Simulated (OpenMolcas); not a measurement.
# quartet [BH3]−: levels of theory compared

Aim: a comparison of 3 runs (UHF/STO-3G, UB3LYP/STO-3G, UM06-2X/STO-3G) of quartet [BH3]−. 

The results are computed with OpenMolcas 26.06.

### 1 The molecule

[BH3]−: 4 atoms, total charge -1, spin state quartet. As SMILES of the parent species, `[BH3-]`. The shape is that of a GFN2-xTB optimisation. That shape belongs to the parent species and isn't relaxed for this state.

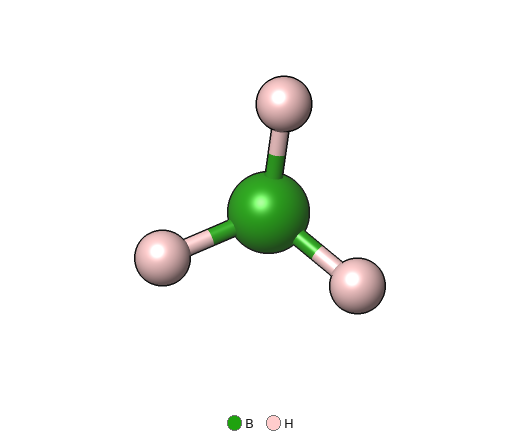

Viewed from a chosen angle; boron green, hydrogen pink.

### 2 The energy at UHF/STO-3G (run 1)

test.inp

```
* BH3 Hartree-Fock

&GATEWAY
  BasLib=$CurrDir
  Coord
  4
  angstrom
  B        0.150430      -0.037330      -0.233800
  H        0.917080       0.452560       0.628490
  H       -0.279230      -1.161080       0.118390
  H       -0.788270       0.745860      -0.513080
  Basis=STO-3G
  Group=NoSym

&SEWARD

&SCF
  UHF
  Charge=-1
  Spin=4
  Thresholds=1e-10 1e-07 1e-07 1e-05
  PrOrbitals=1 1
```

The basis set STO-3G is read from a file made from the Basis Set Exchange's data (not shown).

On the command line:

```sh
$ export MOLCAS_MEM=1860
$ pymolcas test.inp > test.log
```

Log:

```text
--- Start Module: gateway ---
[...]
--- Stop Module: gateway /rc=_RC_ALL_IS_WELL_ ---
--- Start Module: seward ---
[...]
      Basis functions            8
--- Stop Module: seward /rc=_RC_ALL_IS_WELL_ ---
--- Start Module: scf ---
[...]
       Convergence after  23 Iterations
[...]
::    Total SCF energy                                -25.3080374456
[...]
      Total spin, S                                     1.5033125935
[...]
      Total electronic charge=    9.000000
      Total            charge=   -1.000000
[...]
      Dipole Moment (debye):
      Origin of the operator (angstrom)=    0.1072   -0.0266   -0.1666
                   X= -4.5727E-01               Y=  5.9124E-01               Z= -8.0596E-01           Total=  1.0992E+00
      Center of Charge (angstrom)
[...]
--- Stop Module: scf /rc=_RC_ALL_IS_WELL_ ---
[...]
```

Run time: 1.8 s. Hardware: 1 thread of Arm Neoverse V2, shared host; peak memory 0.37 GiB.

### 3 A single-point energy at UB3LYP/STO-3G (run 2)

test.inp

```
* BH3 Kohn-Sham DFT
&GATEWAY
BasLib
$CurrDir
Coord
4
angstrom
B        0.150430      -0.037330      -0.233800
H        0.917080       0.452560       0.628490
H       -0.279230      -1.161080       0.118390
H       -0.788270       0.745860      -0.513080
Basis
STO-3G
Group
NoSym
&SEWARD
GridInput
Grid=UltraFine
End of Grid
&SCF
UHF
Charge
-1
Spin
4
KSDFT
B3LYP
Thresholds
1e-10 1e-07 1e-07 1e-05
PrOrbitals
1 1
```

The basis set STO-3G is read from a file made from the Basis Set Exchange's data (not shown).

On the command line:

```sh
$ export MOLCAS_MEM=1860
$ pymolcas test.inp > test.log
```

Log:

```text
--- Start Module: gateway ---
[...]
--- Stop Module: gateway /rc=_RC_ALL_IS_WELL_ ---
--- Start Module: seward ---
[...]
      Basis functions            8
--- Stop Module: seward /rc=_RC_ALL_IS_WELL_ ---
--- Start Module: scf ---
[...]
       Convergence after  23 Iterations
[...]
::    Total KS-DFT energy                             -25.5379491045
[...]
      Total spin, S                                     1.5005760036
[...]
      Total electronic charge=    9.000000
      Total            charge=   -1.000000
[...]
      Dipole Moment (debye):
      Origin of the operator (angstrom)=    0.1072   -0.0266   -0.1666
                   X= -1.2747E-01               Y=  2.0997E-01               Z= -3.7997E-01           Total=  4.5245E-01
      Center of Charge (angstrom)
[...]
--- Stop Module: scf /rc=_RC_ALL_IS_WELL_ ---
[...]
```

It took 6.6 s on 1 thread of Arm Neoverse V2, shared host; peak memory 0.37 GiB.

### 4 The energy at UM06-2X/STO-3G (run 3)

test.inp

```
>>> EXPORT MOLCAS_PRINT=2
&gateway
baslib = $CurrDir
coord
4
angstrom
B        0.150430      -0.037330      -0.233800
H        0.917080       0.452560       0.628490
H       -0.279230      -1.161080       0.118390
H       -0.788270       0.745860      -0.513080
basis = STO-3G
group = NoSym
&seward
gridinput
Grid=UltraFine
End of Grid
&scf
uhf
charge = -1
spin = 4
ksdft = M062X
thresholds = 1e-10 1e-07 1e-07 1e-05
prorbitals = 1 1
```

The basis set STO-3G is read from a file made from the Basis Set Exchange's data (not shown).

On the command line:

```sh
$ export MOLCAS_MEM=1860
$ pymolcas test.inp > test.log
```

Log:

```text
--- Start Module: gateway ---
[...]
--- Stop Module: gateway /rc=_RC_ALL_IS_WELL_ ---
--- Start Module: seward ---
[...]
      Basis functions            8
--- Stop Module: seward /rc=_RC_ALL_IS_WELL_ ---
--- Start Module: scf ---
[...]
       Convergence after  23 Iterations
[...]
::    Total KS-DFT energy                             -25.5178911424
[...]
      Total spin, S                                     1.5007520924
[...]
      Total electronic charge=    9.000000
      Total            charge=   -1.000000
[...]
      Dipole Moment (debye):
      Origin of the operator (angstrom)=    0.1072   -0.0266   -0.1666
                   X= -2.2729E-01               Y=  3.2430E-01               Z= -5.0430E-01           Total=  6.4121E-01
      Center of Charge (angstrom)
[...]
--- Stop Module: scf /rc=_RC_ALL_IS_WELL_ ---
[...]
```

Wall time 7.8 s (1 thread of Arm Neoverse V2, shared host); peak memory 0.37 GiB.

### 5 Overview of the runs

| run | level | integration grid | energy (Eh) | HOMO energy (eV) | ⟨S²⟩ | wall time |
| --- | --- | --- | --- | --- | --- | --- |
| 1 | UHF/STO-3G | – | -25.308037 | 13.27 | 3.763 | 1.8 s |
| 2 | UB3LYP/STO-3G | UltraFine | -25.537949 | 18.72 | 3.752 | 6.6 s |
| 3 | UM06-2X/STO-3G | UltraFine | -25.517891 | 16.83 | 3.753 | 7.8 s |

### 6 Results

| quantity | value |
| --- | --- |
| run 3: total energy | -25.51789 Eh |
| run 3: HOMO energy (highest over α and β) | 16.83 eV |
| run 3: ⟨S²⟩ | 3.753 |

**Reading.** Totals of different functionals can't be ranked against each other. In runs 1, 2, 3 the HOMO lies above zero, so the outermost electron may be held by the basis alone. In runs 1, 2, 3 the basis is minimal, so the values are rough. All runs together took 16 s, the longest 7.8 s.
